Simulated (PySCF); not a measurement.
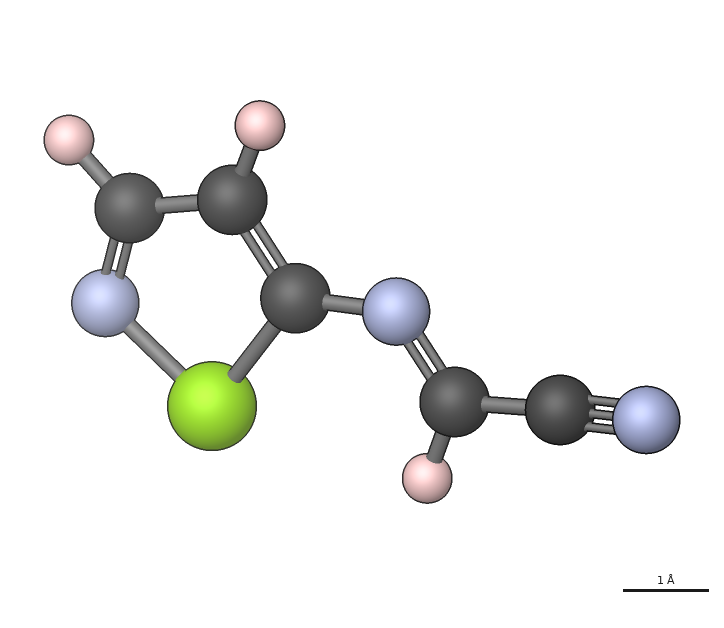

Double and triple bonds are drawn as two and three sticks. Colours: nitrogen light blue, carbon dark grey, selenium green, hydrogen pink.

The computed structure is the end point of a GFN2-xTB optimisation. No frequency run is at hand to confirm it as a minimum.

Describe the molecule.

It has 12 atoms: 5 carbon, 3 hydrogen, 3 nitrogen and 1 selenium (C₅H₃N₃Se). As SMILES it reads `N#C/C=N/c1ccn[se]1`. Independent rings (smallest set): 1 of 5 members, 1 of them aromatic. Among its groups: nitrile, imine. The point group is Cs. All atoms lie on one plane. Coordination: 1 C linear; 4 C trigonal planar; 2 N bent; 1 Se bent.

The parts below concern this one geometry. Atoms keep their numbers from picture to picture.

Geometry

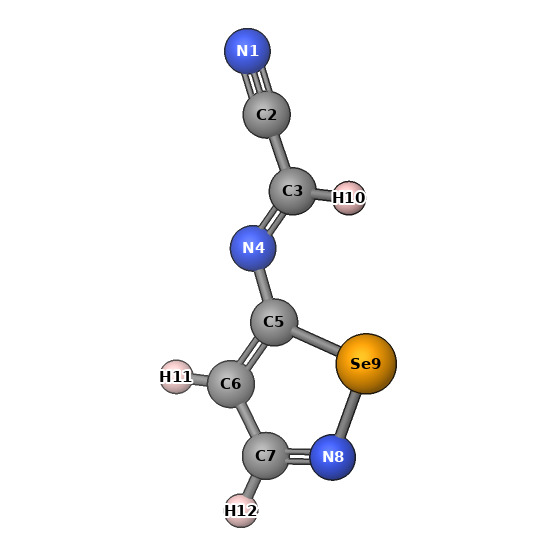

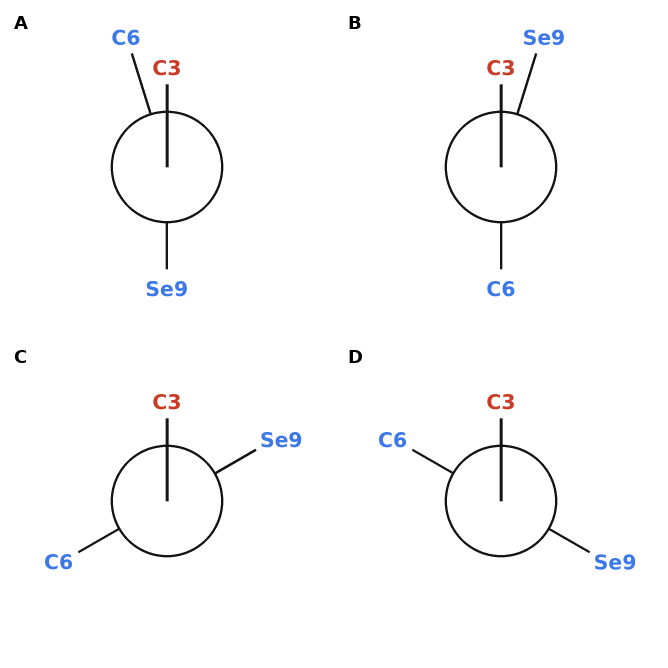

Atoms fade into the background with distance from the viewer. Bonds that would overlap in a projection are set slightly apart. No frequency run is at hand to confirm it as a minimum.

Which Newman projection shows the view along N4–C5, with N4 in front?

Answer. B. The torsion angle C3–N4–C5–Se9 is 0°, synperiplanar (eclipsed).

Dipole moment

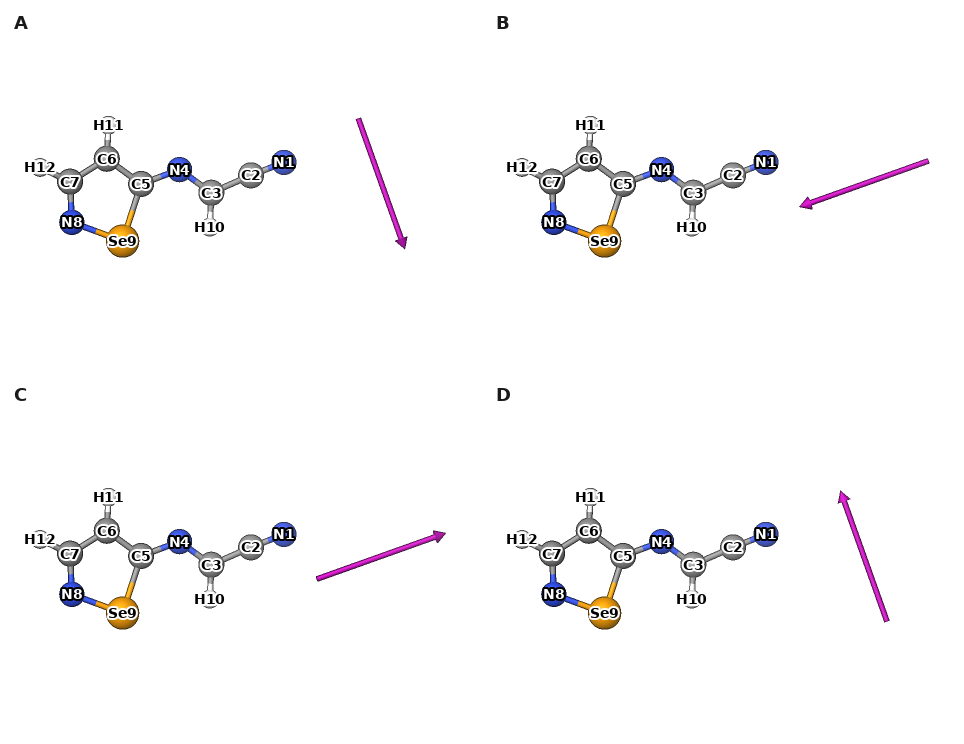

The same molecule four times, each with an arrow. No frequency run is at hand to confirm it as a minimum. Method: B3LYP/def2-SVPD, gas phase (PySCF 2.14.0).

Which arrow points along the dipole moment, from the negative to the positive end?

Answer. B. The dipole moment is 2.53 D; it points from the side of N1 to the side of H12 (the outermost atoms at the two ends).

Polarisability

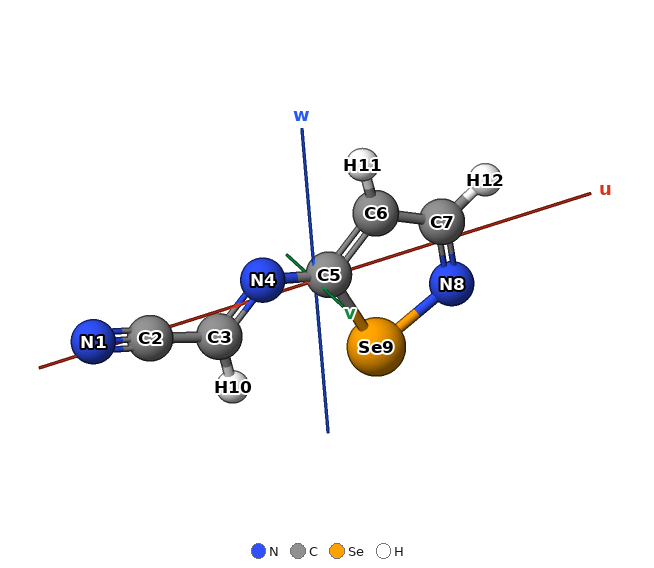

The lines u, v and w are the principal axes of the static dipole polarisability. No frequency run is at hand to confirm it as a minimum. Level of theory: B3LYP/def2-SVPD (PySCF 2.14.0).

Along which axis is the molecule most polarisable, and along which least?

Answer. Most along u (in the molecular plane, close to the long direction N1···N8), least along v (normal to the molecular plane).

Give the three principal values.

Answer. u 188.7, v 58.9, w 101.8 bohr³; mean 116.5, anisotropy 114.5 bohr³.

Excitation

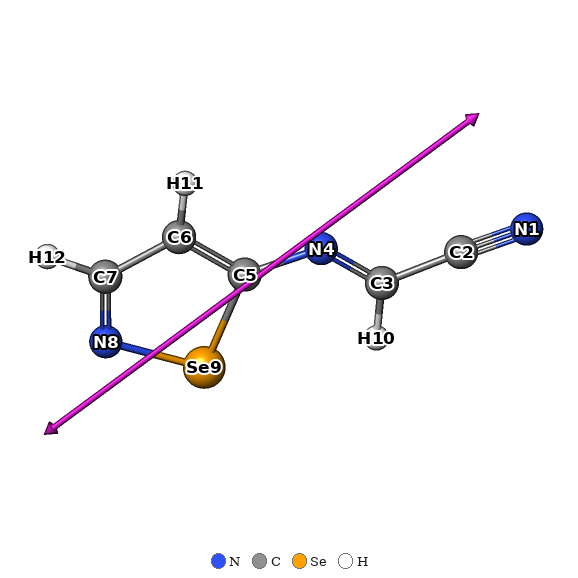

The double arrow shows the direction of the transition dipole to excited singlet state 2 (its length means nothing). No frequency run is at hand to confirm it as a minimum. Properties computed with TDDFT B3LYP/def2-SVPD, vertical, gas phase, core orbitals frozen in the response (PySCF 2.14.0).

How is the transition polarised?

Answer. In the molecular plane, nearly parallel to the C6–C7 bond.

Give its energy, strength and character.

Answer. 3.39 eV (366 nm), oscillator strength 0.077, mainly HOMO → LUMO (weight 0.82); transition dipole 2.45 D.

The geometry is semi-empirical. Around Se such bond lengths and angles can be off by a tenth of an ångström or more and by several degrees, and values that hang on the shape move with them.

Timing: the TDDFT B3LYP/def2-SVPD run behind this (12 atoms in its input) needed 32 s (wall time) on one thread (processor not recorded).
